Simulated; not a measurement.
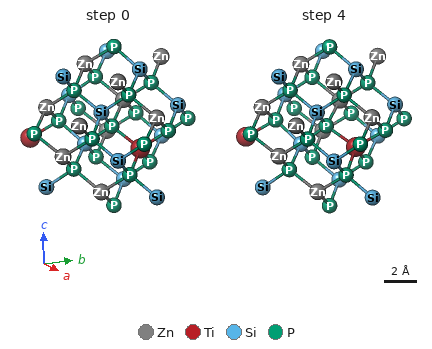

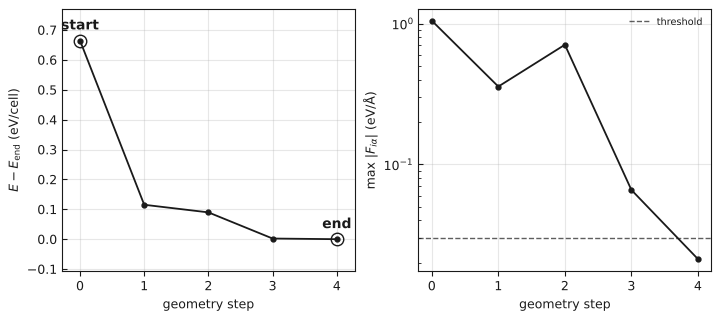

First and last geometry of a relaxation of a defect cell of composition Zn$_{14}$Ti$_{2}$Si$_{16}$P$_{32}$, with the history of the run. A ball-and-stick model of the atoms within 5.8 Å of the atom that moves most (axes of the cell of the calculation), seen slightly off an axis.

Level of theory: DFT, PBEsol, PAW, plane waves. (plane-wave cutoff 420 eV; k-point mesh 1 × 1 × 1; mesh shifted by (0.25, 0.25, 0.25); no spin polarisation; atoms relaxed in a fixed cell; force threshold 0.03 eV/Å; at most 80 steps)

### What do the curves and the structures tell?

It converged. A P atom moves most: 0.10 Å roughly along [−2 −3 0]. By element the largest moves are P 0.10 Å, Zn 0.10 Å, Ti 0.10 Å, Si 0.08 Å. The cell doesn't change. Among the contacts that change: P–Zn 2.289 → 2.356 Å, P–Ti 2.323 → 2.384 Å, P–Zn 2.393 → 2.337 Å, P–Si 2.198 → 2.251 Å. Among the angles between lasting bonds that change: Zn–P–Ti 105.8° → 100.7°, P–Ti–P 111.0° → 116.0°, P–Si–P 109.0° → 104.0°. The energy falls by 0.665 eV per cell of the calculation in 4 geometry steps. Largest force component: 1 eV/Å at the start, 0.021 eV/Å at the end.

Timing: the PBEsol relaxation behind this (64 atoms in its input) took 57 s of wall time on 7 threads of Arm Neoverse V2. Command: `dft run in.yaml --threads 7 --pin off --max-ram 13300MiB --runs-dir r --events-out ev --progress --plain`. The host was shared, and the program was a development build.
